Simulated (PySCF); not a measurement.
# HF: one change and its effect

System: HF, SMILES F.
Method of the first run: TDDFT HF/def2-SVPD, vertical, gas phase, core orbitals frozen in the response (PySCF 2.14.0).

The geometry comes from this level: PBE0-D3(BJ)/def2-SVP. Text and figures count atoms from 1; the logs count them from 0 in places.

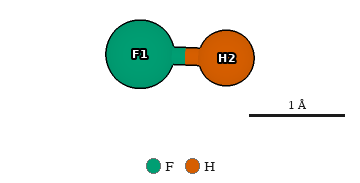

Figure 1. The structure as given in the input (ball-and-stick view, seen at an oblique angle; atoms are numbered from 1 in the order of the input).

**The input, the first run**
```
{"job": {"kind": "uv", "xc": "HF", "basis": "def2-SVPD", "ip": true}, "charge": 0, "multiplicity": 1}
F      0.462732    -0.006667    -0.004642
H     -0.457212     0.009207    -0.023648
```

The first line tells a small driver script what to run in PySCF; the rest is the geometry in Å.

Hardware: 1 CPU thread, shared host.

**Output (the first run)**
```
final grid: 16976 points
cycle   1  E = -99.9198272751  dE = -1.770e-01  |g| = 3.709e-01  |ddm| = 9.361e-01
cycle   2  E = -99.9392461079  dE = -1.942e-02  |g| = 1.950e-01  |ddm| = 3.258e-01
cycle   3  E = -99.9449052881  dE = -5.659e-03  |g| = 2.456e-02  |ddm| = 1.059e-01
cycle   4  E = -99.9450304896  dE = -1.252e-04  |g| = 5.350e-03  |ddm| = 1.692e-02
cycle   5  E = -99.9450434640  dE = -1.297e-05  |g| = 1.206e-03  |ddm| = 6.931e-03
cycle   6  E = -99.9450443630  dE = -8.990e-07  |g| = 1.623e-04  |ddm| = 2.414e-03
cycle   7  E = -99.9450443804  dE = -1.736e-08  |g| = 1.413e-05  |ddm| = 3.098e-04
cycle   8  E = -99.9450443805  dE = -9.808e-11  |g| = 1.732e-06  |ddm| = 1.913e-05
converged SCF energy = -99.9450443805

Static polarisability (au): isotropic 4.726, principal 4.268 4.268 5.642

Singlet excitations
state   eV       nm        f      main configurations
  1  12.0426    103.0   0.02813   H-1->L 0.85, H-1->L+7 0.11
  2  12.0426    103.0   0.02813   H->L 0.85, H->L+7 0.11
  3  15.6596     79.2   0.16997   H-2->L 0.73
  4  16.3016     76.1   0.00000   H->L+3 0.32, H-1->L+2 0.32, H->L+2 0.15
  5  16.3214     76.0   0.00000   H-1->L+2 0.43, H->L+3 0.43
  6  16.3214     76.0   0.00000   H-1->L+3 0.43, H->L+2 0.43
  7  16.4846     75.2   0.04817   H->L+1 0.77, H->L+6 0.21
  8  16.4846     75.2   0.04817   H-1->L+1 0.77, H-1->L+6 0.21
  9  18.0890     68.5   0.04611   H->L+2 0.24, H-1->L+3 0.24, H-2->L 0.14
 10  18.5350     66.9   0.05205   H-1->L+6 0.65, H-1->L+1 0.19

Triplet excitations (Tamm-Dancoff, eV): 11.3407 11.3407 13.7169 15.2580
Vertical ionisation energy (delta-SCF) = 14.5330 eV
```

The input of the second run differs as follows (lines with − go, lines with + come):
```diff
-"xc": "HF"
+"xc": "B3LYP"
```

Predict how the results change.

The total energies belong to different methods, so their difference says nothing on which is more stable or more accurate. The HOMO goes from −17.81 to −11.61 eV. The LUMO goes from 2.80 to 0.01 eV. The dipole moment goes from 1.97 to 1.83 D. The lowest excitation goes from 12.04 to 9.99 eV. The strongest computed line goes from 15.66 to 13.88 eV (the strongest in each run, whichever transition that is). The method changes from HF to B3LYP. The SCF takes 9 iterations against 8.

**Output (the second run)**
```
coarse grid: 1712 points
cycle   1  E = -100.3323833971  dE = -3.686e-02  |g| = 4.524e-01  |ddm| = 9.853e-01
cycle   2  E = -100.2847345599  dE =  4.765e-02  |g| = 7.257e-01  |ddm| = 6.514e-01
cycle   3  E = -100.3684983526  dE = -8.376e-02  |g| = 2.412e-02  |ddm| = 3.796e-01
cycle   4  E = -100.3685933402  dE = -9.499e-05  |g| = 3.079e-03  |ddm| = 1.721e-02
cycle   5  E = -100.3685946118  dE = -1.272e-06  |g| = 3.408e-04  |ddm| = 1.426e-03
final grid: 16976 points
cycle   6  E = -100.3767901257  dE = -1.180e-05  |g| = 2.100e-03  |ddm| = 8.134e-03
cycle   7  E = -100.3767893990  dE =  7.267e-07  |g| = 3.070e-03  |ddm| = 2.493e-03
cycle   8  E = -100.3767908728  dE = -1.474e-06  |g| = 6.169e-05  |ddm| = 1.601e-03
cycle   9  E = -100.3767908734  dE = -6.552e-10  |g| = 5.118e-06  |ddm| = 4.114e-05
converged SCF energy = -100.3767908734

Static polarisability (au): isotropic 5.574, principal 5.101 5.101 6.521

Singlet excitations
state   eV       nm        f      main configurations
  1   9.9896    124.1   0.03097   H->L 0.72, H-1->L 0.28
  2   9.9896    124.1   0.03097   H-1->L 0.72, H->L 0.28
  3  13.8792     89.3   0.13654   H-2->L 0.82
  4  13.9927     88.6   0.00000   H->L+3 0.43, H-1->L+2 0.43
  5  14.0086     88.5   0.00000   H->L+2 0.46, H-1->L+3 0.46
  6  14.0087     88.5   0.00000   H-1->L+2 0.46, H->L+3 0.46
  7  14.0872     88.0   0.02583   H->L+1 0.94
  8  14.0872     88.0   0.02583   H-1->L+1 0.94
  9  15.6762     79.1   0.01704   H->L+2 0.30, H-1->L+3 0.30, H-2->L 0.14
 10  15.9278     77.8   0.07110   H->L+4 0.95

Triplet excitations (Tamm-Dancoff, eV): 9.4948 9.4948 12.6984 13.4699
Vertical ionisation energy (delta-SCF) = 16.4404 eV
```

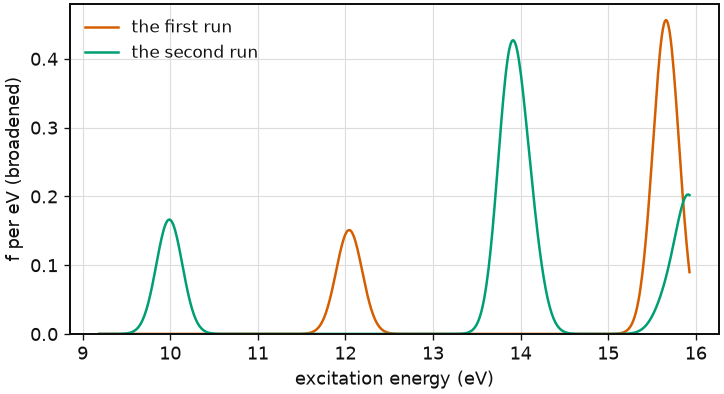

Figure 2. Absorption of the two runs from their computed states, each broadened by a Gaussian of 0.35 eV full width; the range ends where the shorter list of states ends.

**The two runs side by side**

```csv
quantity,the first run,the second run
outcome,converged,converged
total energy (hartree),−99.945044,−100.376791
HOMO (eV),−17.81,−11.61
LUMO (eV),2.80,0.01
dipole moment (D),1.97,1.83
lowest excitation (eV),12.04,9.99
SCF iterations,8,9
strongest computed line (eV),15.66,13.88
basis functions,31,31
```

Wall times with 2 atoms in the input: TDDFT HF/def2-SVPD, 0.2 s; TDDFT B3LYP/def2-SVPD, 0.9 s. They ran on one thread (processor not recorded). Each time covers all that its run computed.
